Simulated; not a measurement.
## Molecular dynamics of TaH₂BrCl₂OF₂ (part 1 of 3)

TaH₂BrCl₂OF₂, computed with RHF/def2-SVP.

It belongs to a series of runs on one base structure; here: dynamics from the highest image of the converged band. Figures and captions count atoms from 1; the log counts them from 0 in places.

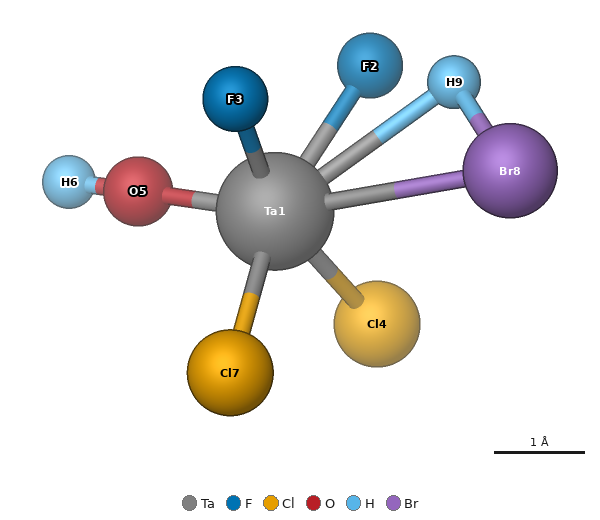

Fig. 1: The structure as given in the input (ball-and-stick view, seen at a tilt; atoms are numbered from 1 in the order of the input). Sticks mark near contacts. Bond lengths as drawn: Br–H 1.66 Å, Br–Ta 2.89 Å, Cl–Ta 2.30 to 2.35 Å, F–Ta 1.87 to 2.08 Å, H–O 0.94 Å, H–Ta 2.46 Å and O–Ta 1.82 Å.

The input
```yaml
crystal:
  periodic: [false, false, false]
  atoms:
    - { symbol: Ta, position_ang: [-0.163724, -0.279004, -0.112175] }
    - { symbol: F, position_ang: [1.8346, 0.240902, -0.319001] }
    - { symbol: F, position_ang: [0.438741, -0.827193, 1.57414] }
    - { symbol: Cl, position_ang: [-0.32852, 0.18105, -2.411572] }
    - { symbol: O, position_ang: [-0.791569, 1.330494, 0.444946] }
    - { symbol: H, position_ang: [-1.108332, 2.185037, 0.694156] }
    - { symbol: Cl, position_ang: [-2.032833, -1.620267, -0.022874] }
    - { symbol: Br, position_ang: [1.629457, -2.411121, -0.894661] }
    - { symbol: H, position_ang: [2.166879, -0.867997, -0.613958] }
basis:
  gaussian: { orbitals: def2-SVP }
hamiltonian:
  xc: hf
md:
  timestep: 0.5
  n_steps: 200
  ensemble: nve
  temperature: 300.0
  initial_velocities: maxwell_boltzmann
  seed: 3076
```

Command:
```bash
dft run input.yaml --threads 4 --pin off --max-ram 5120MiB --backend cpu --events-out ev --progress --plain --runs-dir out
```

The program's output
```
Engine: dft, aarch64-unknown-linux-gnu
Functional definition: HF
  exchange = exact_x
  correlation = 0
1545 factors; integrals over basis functions are off by at most 4.0e-4 eV
mean field evaluation 1: about -103998.8220 eV, gradient 5.9e1 eV
mean field evaluation 2: about -103999.0003 eV, gradient 5.9e1 eV
mean field evaluation 4: about -104005.9361 eV, gradient 3.9e0 eV
mean field evaluation 8: about -104006.0030 eV, gradient 3.7e-1 eV
mean field -104006.00428056 eV, -3822.1501595089 hartree, gradient 1.5e-5 eV, S^2 0.000000; 0 other end points of the search recorded, 0 dependent functions left out
the calculation of the forces begins
reference -104006.00428056 eV, -3822.1501595089 hartree; 55, 55 occupied and 97, 97 virtual orbitals, 1545 factors
md step     0: t =     0.00 fs  T =   300.0 K  F+E_penalty+E_count = -104006.00428056 eV  E_kin = 0.271446 eV  conserved = -104005.73283456 eV  (40 SCF iters)
these checks for a lower state are left out or cut short: starts, cluster_reference, orbital_swaps, neighbouring_geometries, increment
1545 factors; integrals over basis functions are off by at most 4.3e-4 eV
mean field evaluation 16: about -104005.6841 eV, gradient 4.8e0 eV
mean field -104005.99904070 eV, -3822.1499669476 hartree, gradient 1.5e-5 eV, S^2 0.000000; 0 other end points of the search recorded, 0 dependent functions left out
the calculation of the forces begins
reference -104005.99904070 eV, -3822.1499669476 hartree; 55, 55 occupied and 97, 97 virtual orbitals, 1545 factors
md step     1: t =     0.50 fs  T =   294.5 K  F+E_penalty+E_count = -104005.99904070 eV  E_kin = 0.266476 eV  conserved = -104005.73256493 eV  (41 SCF iters)
[... from here on the SCF iterations and repeated set-up lines of each step are left out, up to the last step ...]
md step     2: t =     1.00 fs  T =   281.4 K  F+E_penalty+E_count = -104005.98671171 eV  E_kin = 0.254617 eV  conserved = -104005.73209496 eV  (41 SCF iters)
md step     3: t =     1.50 fs  T =   268.3 K  F+E_penalty+E_count = -104005.97439873 eV  E_kin = 0.242721 eV  conserved = -104005.73167733 eV  (41 SCF iters)
md step     4: t =     2.00 fs  T =   262.0 K  F+E_penalty+E_count = -104005.96858453 eV  E_kin = 0.237103 eV  conserved = -104005.73148125 eV  (42 SCF iters)
md step     5: t =     2.50 fs  T =   266.1 K  F+E_penalty+E_count = -104005.97235647 eV  E_kin = 0.240783 eV  conserved = -104005.73157300 eV  (42 SCF iters)
md step     6: t =     3.00 fs  T =   278.9 K  F+E_penalty+E_count = -104005.98429495 eV  E_kin = 0.252375 eV  conserved = -104005.73191952 eV  (41 SCF iters)
md step     7: t =     3.50 fs  T =   294.7 K  F+E_penalty+E_count = -104005.99903713 eV  E_kin = 0.266653 eV  conserved = -104005.73238432 eV  (41 SCF iters)
md step     8: t =     4.00 fs  T =   305.9 K  F+E_penalty+E_count = -104006.00953759 eV  E_kin = 0.276802 eV  conserved = -104005.73273552 eV  (41 SCF iters)
md step     9: t =     4.50 fs  T =   307.3 K  F+E_penalty+E_count = -104006.01076561 eV  E_kin = 0.278044 eV  conserved = -104005.73272149 eV  (41 SCF iters)
md step    10: t =     5.00 fs  T =   299.7 K  F+E_penalty+E_count = -104006.00345597 eV  E_kin = 0.271193 eV  conserved = -104005.73226319 eV  (42 SCF iters)
md step    11: t =     5.50 fs  T =   291.1 K  F+E_penalty+E_count = -104005.99500559 eV  E_kin = 0.263368 eV  conserved = -104005.73163718 eV  (41 SCF iters)
md step    12: t =     6.00 fs  T =   291.5 K  F+E_penalty+E_count = -104005.99510037 eV  E_kin = 0.263747 eV  conserved = -104005.73135355 eV  (41 SCF iters)
md step    13: t =     6.50 fs  T =   305.5 K  F+E_penalty+E_count = -104006.00815611 eV  E_kin = 0.276466 eV  conserved = -104005.73169001 eV  (41 SCF iters)
md step    14: t =     7.00 fs  T =   328.2 K  F+E_penalty+E_count = -104006.02930763 eV  E_kin = 0.296921 eV  conserved = -104005.73238616 eV  (41 SCF iters)
md step    15: t =     7.50 fs  T =   348.4 K  F+E_penalty+E_count = -104006.04817755 eV  E_kin = 0.315261 eV  conserved = -104005.73291665 eV  (41 SCF iters)
md step    16: t =     8.00 fs  T =   357.7 K  F+E_penalty+E_count = -104006.05664089 eV  E_kin = 0.323672 eV  conserved = -104005.73296864 eV  (40 SCF iters)
md step    17: t =     8.50 fs  T =   354.9 K  F+E_penalty+E_count = -104006.05372614 eV  E_kin = 0.321136 eV  conserved = -104005.73259050 eV  (41 SCF iters)
md step    18: t =     9.00 fs  T =   346.1 K  F+E_penalty+E_count = -104006.04515210 eV  E_kin = 0.313123 eV  conserved = -104005.73202959 eV  (41 SCF iters)
md step    19: t =     9.50 fs  T =   340.5 K  F+E_penalty+E_count = -104006.03962503 eV  E_kin = 0.308081 eV  conserved = -104005.73154392 eV  (41 SCF iters)
md step    20: t =    10.00 fs  T =   346.4 K  F+E_penalty+E_count = -104006.04475067 eV  E_kin = 0.313434 eV  conserved = -104005.73131707 eV  (41 SCF iters)
md step    21: t =    10.50 fs  T =   367.6 K  F+E_penalty+E_count = -104006.06405517 eV  E_kin = 0.332617 eV  conserved = -104005.73143768 eV  (41 SCF iters)
md step    22: t =    11.00 fs  T =   402.0 K  F+E_penalty+E_count = -104006.09560077 eV  E_kin = 0.363721 eV  conserved = -104005.73187995 eV  (41 SCF iters)
md step    23: t =    11.50 fs  T =   442.1 K  F+E_penalty+E_count = -104006.13251852 eV  E_kin = 0.400040 eV  conserved = -104005.73247896 eV  (41 SCF iters)
md step    24: t =    12.00 fs  T =   478.3 K  F+E_penalty+E_count = -104006.16574697 eV  E_kin = 0.432802 eV  conserved = -104005.73294485 eV  (41 SCF iters)
md step    25: t =    12.50 fs  T =   503.5 K  F+E_penalty+E_count = -104006.18855933 eV  E_kin = 0.455571 eV  conserved = -104005.73298868 eV  (41 SCF iters)
md step    26: t =    13.00 fs  T =   517.5 K  F+E_penalty+E_count = -104006.20079352 eV  E_kin = 0.468231 eV  conserved = -104005.73256277 eV  (41 SCF iters)
md step    27: t =    13.50 fs  T =   527.5 K  F+E_penalty+E_count = -104006.20926027 eV  E_kin = 0.477251 eV  conserved = -104005.73200930 eV  (40 SCF iters)
md step    28: t =    14.00 fs  T =   542.2 K  F+E_penalty+E_count = -104006.22246135 eV  E_kin = 0.490633 eV  conserved = -104005.73182825 eV  (40 SCF iters)
md step    29: t =    14.50 fs  T =   564.8 K  F+E_penalty+E_count = -104006.24326065 eV  E_kin = 0.511085 eV  conserved = -104005.73217524 eV  (41 SCF iters)
md step    30: t =    15.00 fs  T =   590.1 K  F+E_penalty+E_count = -104006.26662514 eV  E_kin = 0.533926 eV  conserved = -104005.73269907 eV  (41 SCF iters)
md step    31: t =    15.50 fs  T =   609.8 K  F+E_penalty+E_count = -104006.28469199 eV  E_kin = 0.551755 eV  conserved = -104005.73293649 eV  (40 SCF iters)
md step    32: t =    16.00 fs  T =   620.0 K  F+E_penalty+E_count = -104006.29367451 eV  E_kin = 0.560948 eV  conserved = -104005.73272625 eV  (41 SCF iters)
md step    33: t =    16.50 fs  T =   623.7 K  F+E_penalty+E_count = -104006.29653559 eV  E_kin = 0.564301 eV  conserved = -104005.73223502 eV  (40 SCF iters)
md step    34: t =    17.00 fs  T =   628.8 K  F+E_penalty+E_count = -104006.30070825 eV  E_kin = 0.568965 eV  conserved = -104005.73174310 eV  (41 SCF iters)
md step    35: t =    17.50 fs  T =   643.6 K  F+E_penalty+E_count = -104006.31381443 eV  E_kin = 0.582339 eV  conserved = -104005.73147533 eV  (41 SCF iters)
md step    36: t =    18.00 fs  T =   672.5 K  F+E_penalty+E_count = -104006.34005095 eV  E_kin = 0.608507 eV  conserved = -104005.73154377 eV  (41 SCF iters)
md step    37: t =    18.50 fs  T =   714.4 K  F+E_penalty+E_count = -104006.37831984 eV  E_kin = 0.646373 eV  conserved = -104005.73194645 eV  (41 SCF iters)
md step    38: t =    19.00 fs  T =   762.2 K  F+E_penalty+E_count = -104006.42225127 eV  E_kin = 0.689683 eV  conserved = -104005.73256806 eV  (41 SCF iters)
md step    39: t =    19.50 fs  T =   805.6 K  F+E_penalty+E_count = -104006.46212561 eV  E_kin = 0.728949 eV  conserved = -104005.73317650 eV  (41 SCF iters)
md step    40: t =    20.00 fs  T =   834.6 K  F+E_penalty+E_count = -104006.48862626 eV  E_kin = 0.755160 eV  conserved = -104005.73346607 eV  (41 SCF iters)
md step    41: t =    20.50 fs  T =   844.7 K  F+E_penalty+E_count = -104006.49755288 eV  E_kin = 0.764339 eV  conserved = -104005.73321390 eV  (41 SCF iters)
md step    42: t =    21.00 fs  T =   840.5 K  F+E_penalty+E_count = -104006.49298529 eV  E_kin = 0.760472 eV  conserved = -104005.73251348 eV  (41 SCF iters)
md step    43: t =    21.50 fs  T =   833.0 K  F+E_penalty+E_count = -104006.48556691 eV  E_kin = 0.753735 eV  conserved = -104005.73183190 eV  (41 SCF iters)
md step    44: t =    22.00 fs  T =   833.1 K  F+E_penalty+E_count = -104006.48544393 eV  E_kin = 0.753786 eV  conserved = -104005.73165798 eV  (41 SCF iters)
md step    45: t =    22.50 fs  T =   843.4 K  F+E_penalty+E_count = -104006.49512203 eV  E_kin = 0.763089 eV  conserved = -104005.73203339 eV  (41 SCF iters)
md step    46: t =    23.00 fs  T =   857.9 K  F+E_penalty+E_count = -104006.50883144 eV  E_kin = 0.776273 eV  conserved = -104005.73255858 eV  (41 SCF iters)
md step    47: t =    23.50 fs  T =   868.1 K  F+E_penalty+E_count = -104006.51834723 eV  E_kin = 0.785510 eV  conserved = -104005.73283740 eV  (41 SCF iters)
md step    48: t =    24.00 fs  T =   869.0 K  F+E_penalty+E_count = -104006.51902623 eV  E_kin = 0.786251 eV  conserved = -104005.73277520 eV  (41 SCF iters)
md step    49: t =    24.50 fs  T =   861.0 K  F+E_penalty+E_count = -104006.51153787 eV  E_kin = 0.779026 eV  conserved = -104005.73251222 eV  (41 SCF iters)
md step    50: t =    25.00 fs  T =   848.4 K  F+E_penalty+E_count = -104006.49989891 eV  E_kin = 0.767660 eV  conserved = -104005.73223868 eV  (41 SCF iters)
md step    51: t =    25.50 fs  T =   836.0 K  F+E_penalty+E_count = -104006.48848440 eV  E_kin = 0.756392 eV  conserved = -104005.73209229 eV  (41 SCF iters)
md step    52: t =    26.00 fs  T =   826.2 K  F+E_penalty+E_count = -104006.47972677 eV  E_kin = 0.747586 eV  conserved = -104005.73214110 eV  (41 SCF iters)
md step    53: t =    26.50 fs  T =   818.5 K  F+E_penalty+E_count = -104006.47296510 eV  E_kin = 0.740584 eV  conserved = -104005.73238096 eV  (42 SCF iters)
md step    54: t =    27.00 fs  T =   808.8 K  F+E_penalty+E_count = -104006.46455345 eV  E_kin = 0.731833 eV  conserved = -104005.73272038 eV  (42 SCF iters)
md step    55: t =    27.50 fs  T =   791.8 K  F+E_penalty+E_count = -104006.44944345 eV  E_kin = 0.716477 eV  conserved = -104005.73296623 eV  (43 SCF iters)
md step    56: t =    28.00 fs  T =   764.1 K  F+E_penalty+E_count = -104006.42427718 eV  E_kin = 0.691394 eV  conserved = -104005.73288350 eV  (42 SCF iters)
md step    57: t =    28.50 fs  T =   727.8 K  F+E_penalty+E_count = -104006.39089741 eV  E_kin = 0.658523 eV  conserved = -104005.73237454 eV  (42 SCF iters)
md step    58: t =    29.00 fs  T =   691.7 K  F+E_penalty+E_count = -104006.35751771 eV  E_kin = 0.625837 eV  conserved = -104005.73168055 eV  (43 SCF iters)
md step    59: t =    29.50 fs  T =   667.0 K  F+E_penalty+E_count = -104006.33481386 eV  E_kin = 0.603500 eV  conserved = -104005.73131425 eV  (42 SCF iters)
md step    60: t =    30.00 fs  T =   659.4 K  F+E_penalty+E_count = -104006.32828549 eV  E_kin = 0.596676 eV  conserved = -104005.73160928 eV  (40 SCF iters)
md step    61: t =    30.50 fs  T =   664.3 K  F+E_penalty+E_count = -104006.33341651 eV  E_kin = 0.601060 eV  conserved = -104005.73235645 eV  (42 SCF iters)
md step    62: t =    31.00 fs  T =   669.4 K  F+E_penalty+E_count = -104006.33870537 eV  E_kin = 0.605676 eV  conserved = -104005.73302979 eV  (43 SCF iters)
md step    63: t =    31.50 fs  T =   663.5 K  F+E_penalty+E_count = -104006.33357250 eV  E_kin = 0.600320 eV  conserved = -104005.73325228 eV  (42 SCF iters)
md step    64: t =    32.00 fs  T =   642.3 K  F+E_penalty+E_count = -104006.31418616 eV  E_kin = 0.581172 eV  conserved = -104005.73301411 eV  (41 SCF iters)
md step    65: t =    32.50 fs  T =   609.4 K  F+E_penalty+E_count = -104006.28394497 eV  E_kin = 0.551423 eV  conserved = -104005.73252174 eV  (41 SCF iters)
md step    66: t =    33.00 fs  T =   573.0 K  F+E_penalty+E_count = -104006.25045710 eV  E_kin = 0.518458 eV  conserved = -104005.73199939 eV  (42 SCF iters)
md step    67: t =    33.50 fs  T =   541.9 K  F+E_penalty+E_count = -104006.22190836 eV  E_kin = 0.490283 eV  conserved = -104005.73162535 eV  (42 SCF iters)
md step    68: t =    34.00 fs  T =   522.4 K  F+E_penalty+E_count = -104006.20419554 eV  E_kin = 0.472686 eV  conserved = -104005.73150916 eV  (41 SCF iters)
md step    69: t =    34.50 fs  T =   516.6 K  F+E_penalty+E_count = -104006.19915568 eV  E_kin = 0.467472 eV  conserved = -104005.73168378 eV  (41 SCF iters)
md step    70: t =    35.00 fs  T =   521.7 K  F+E_penalty+E_count = -104006.20409148 eV  E_kin = 0.472019 eV  conserved = -104005.73207233 eV  (41 SCF iters)
md step    71: t =    35.50 fs  T =   531.2 K  F+E_penalty+E_count = -104006.21313879 eV  E_kin = 0.480682 eV  conserved = -104005.73245644 eV  (41 SCF iters)
md step    72: t =    36.00 fs  T =   539.5 K  F+E_penalty+E_count = -104006.22072221 eV  E_kin = 0.488165 eV  conserved = -104005.73255723 eV  (41 SCF iters)
md step    73: t =    36.50 fs  T =   545.3 K  F+E_penalty+E_count = -104006.22568849 eV  E_kin = 0.493404 eV  conserved = -104005.73228487 eV  (41 SCF iters)
md step    74: t =    37.00 fs  T =   553.4 K  F+E_penalty+E_count = -104006.23259711 eV  E_kin = 0.500749 eV  conserved = -104005.73184772 eV  (41 SCF iters)
md step    75: t =    37.50 fs  T =   570.5 K  F+E_penalty+E_count = -104006.24791124 eV  E_kin = 0.516184 eV  conserved = -104005.73172725 eV  (41 SCF iters)
md step    76: t =    38.00 fs  T =   598.0 K  F+E_penalty+E_count = -104006.27321242 eV  E_kin = 0.541102 eV  conserved = -104005.73211023 eV  (41 SCF iters)
md step    77: t =    38.50 fs  T =   629.9 K  F+E_penalty+E_count = -104006.30259140 eV  E_kin = 0.569907 eV  conserved = -104005.73268424 eV  (42 SCF iters)
md step    78: t =    39.00 fs  T =   656.7 K  F+E_penalty+E_count = -104006.32718333 eV  E_kin = 0.594203 eV  conserved = -104005.73298017 eV  (42 SCF iters)
md step    79: t =    39.50 fs  T =   673.4 K  F+E_penalty+E_count = -104006.34212579 eV  E_kin = 0.609318 eV  conserved = -104005.73280766 eV  (41 SCF iters)
md step    80: t =    40.00 fs  T =   682.3 K  F+E_penalty+E_count = -104006.34965714 eV  E_kin = 0.617343 eV  conserved = -104005.73231449 eV  (39 SCF iters)
md step    81: t =    40.50 fs  T =   691.1 K  F+E_penalty+E_count = -104006.35712318 eV  E_kin = 0.625339 eV  conserved = -104005.73178452 eV  (42 SCF iters)
md step    82: t =    41.00 fs  T =   708.7 K  F+E_penalty+E_count = -104006.37266470 eV  E_kin = 0.641208 eV  conserved = -104005.73145658 eV  (41 SCF iters)
md step    83: t =    41.50 fs  T =   740.4 K  F+E_penalty+E_count = -104006.40139201 eV  E_kin = 0.669934 eV  conserved = -104005.73145786 eV  (42 SCF iters)
md step    84: t =    42.00 fs  T =   786.3 K  F+E_penalty+E_count = -104006.44325790 eV  E_kin = 0.711454 eV  conserved = -104005.73180340 eV  (42 SCF iters)
md step    85: t =    42.50 fs  T =   840.4 K  F+E_penalty+E_count = -104006.49280102 eV  E_kin = 0.760404 eV  conserved = -104005.73239737 eV  (41 SCF iters)
md step    86: t =    43.00 fs  T =   892.7 K  F+E_penalty+E_count = -104006.54075246 eV  E_kin = 0.807724 eV  conserved = -104005.73302872 eV  (41 SCF iters)
md step    87: t =    43.50 fs  T =   932.9 K  F+E_penalty+E_count = -104006.57747222 eV  E_kin = 0.844070 eV  conserved = -104005.73340214 eV  (41 SCF iters)
md step    88: t =    44.00 fs  T =   955.2 K  F+E_penalty+E_count = -104006.59753803 eV  E_kin = 0.864264 eV  conserved = -104005.73327436 eV  (42 SCF iters)
md step    89: t =    44.50 fs  T =   962.2 K  F+E_penalty+E_count = -104006.60327211 eV  E_kin = 0.870595 eV  conserved = -104005.73267758 eV  (41 SCF iters)
```

The run behind this (9 atoms in its input) took 15 min on 4 threads of Arm Neoverse N1, with a peak memory of 0.53 GiB. The host was shared with other jobs. The program was a development build.
